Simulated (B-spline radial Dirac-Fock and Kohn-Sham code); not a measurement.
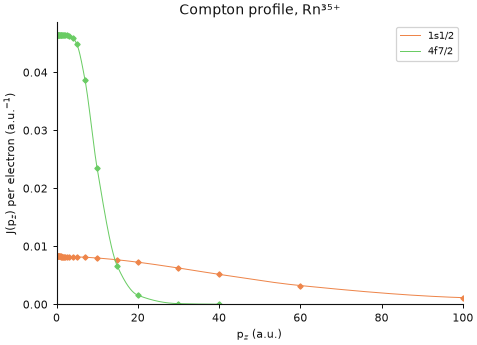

Compton profiles of the subshells 1s1/2 and 4f7/2, per electron. It refers to Rn³⁵⁺ in the configuration [Kr] 4d10 4f5. The calculation used the impulse approximation on Dirac–Fock orbitals (average of configuration) (a B-spline radial atomic code). Open shells are averaged over j.

**Which of the subshells shown has the highest J(0), and what does that say?**

4f7/2, J(0) = 0.0464 a.u.⁻¹. J(0) is half the mean of 1/p, so of those shown it has the most weight at low momentum.

**Which of them has the largest mean momentum?**

1s1/2, ⟨p⟩ = 98.3 a.u.
